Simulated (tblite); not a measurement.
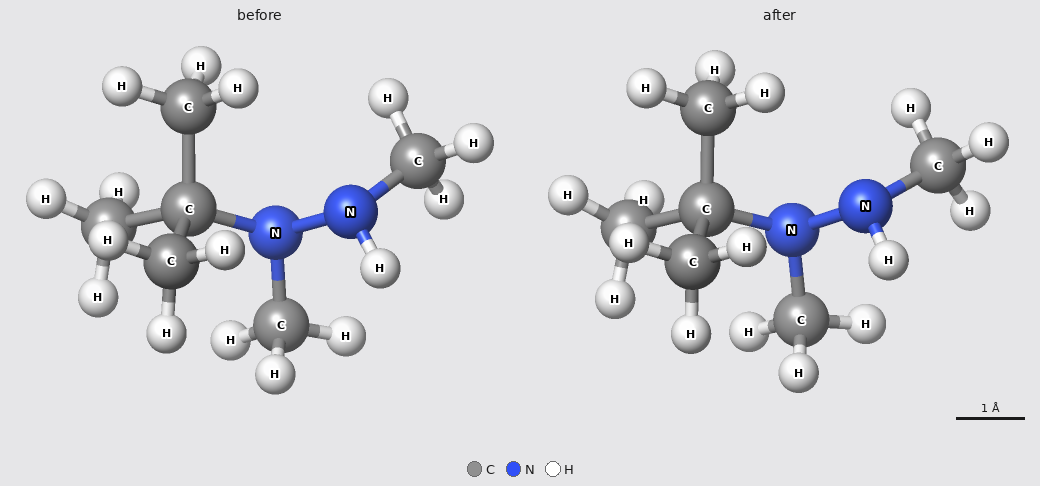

The structure of C6H16N2 before (left) and after (right) a relaxation, at one scale.

Style: ball-and-stick. Shown at a tilt.

Method: GFN2-xTB geometry optimisation, gas phase (tblite). 

Question: What changed between the two?

Answer: The atom that moves furthest after the best rigid fit is an H atom (0.25 Å). By element the largest moves are H 0.25 Å, N 0.12 Å, C 0.09 Å. Some distances before and after: C–N 1.505 → 1.471 Å, N–N 1.441 → 1.417 Å, C–H 1.109 → 1.087 Å, C–C 1.552 → 1.532 Å. Bond angles that change, for instance: N–C–H 111.6° → 114.4°, C–N–N 109.7° → 112.1°, N–C–H 112.6° → 110.2°. The energy falls by 3.89 kcal/mol in 73 geometry steps.

Timing: the GFN2-xTB geometry optimisation behind this (24 atoms in its input) took 0.45 s on one thread of Arm Neoverse V2, with a peak memory of 0.18 GiB. The host was shared, so the time is rough.
